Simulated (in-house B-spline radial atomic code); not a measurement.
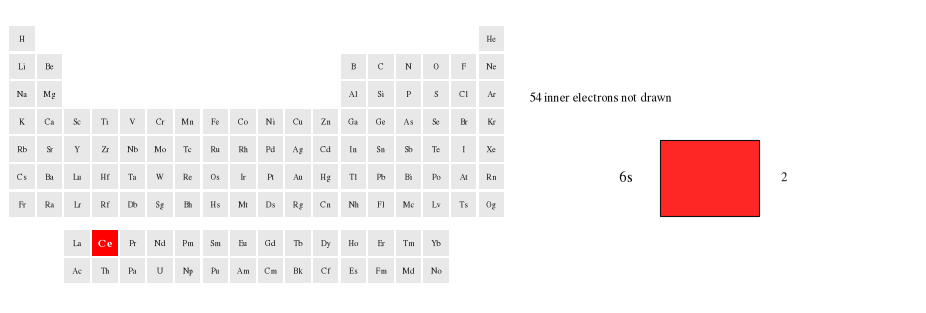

Fig. 1: Left, the place of cerium in the periodic table; right, the outer shells of the closed core: a box for each of the 2l + 1 orbitals, shaded by the share of the shell that is filled, with the electron count at the right.

Run report: Ce, many-body perturbation calculation

- system: Ce, core [Xe] 6s2.
- method: configuration interaction of two valence electrons with many-body perturbation theory for the core (screened one- and two-electron correlation potentials), Breit and QED, no-pair Dirac, B-spline basis (in-house B-spline radial atomic code)

Input file:
```
basis_form = 3
Z = 58
core_configuration = [Xe] 6s2
rms_radius = 4.8771
mass_number = 140
speed_of_light = 137.035999084
```

The run was one of a batch that the task file lists, launched with:
```bash
python <driver script> task.json out
```

The program writes its results to a structured record and prints no log; tables and figures of this report are taken from that record.

Outcome:

| quantity | value |
| --- | --- |
| outcome | not converged |
| hardware | 1 CPU thread, shared host |
| wall time | 41 s |

Diagnosis:

The run did not meet its convergence test, so its last values are not results. Limits: the closed core is unstable against excitations.
